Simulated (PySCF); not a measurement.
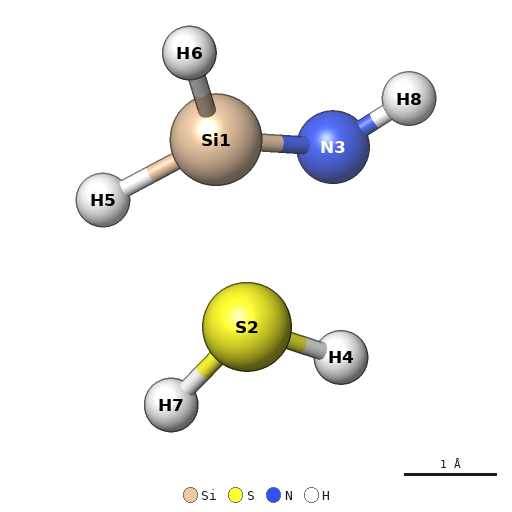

The geometry was computed by an optimisation with PBE0-D4/def2-TZVP. No frequency run is at hand to confirm it as a minimum.

Estimate the angles N3–Si1–H5, N3–Si1–H6, H5–Si1–H6, H4–S2–H7, Si1–N3–H8.

```json
{"angle": "N3–Si1–H5", "degrees": "117.4"}
{"angle": "N3–Si1–H6", "degrees": "129.4"}
{"angle": "H5–Si1–H6", "degrees": "110.8"}
{"angle": "H4–S2–H7", "degrees": "92.5"}
{"angle": "Si1–N3–H8", "degrees": "120.6"}
```

Timing: the PBE0-D4/def2-TZVP run behind this (8 atoms in its input) took 91 s of wall time on 4 threads of Arm Neoverse V2. The host was shared with other jobs.
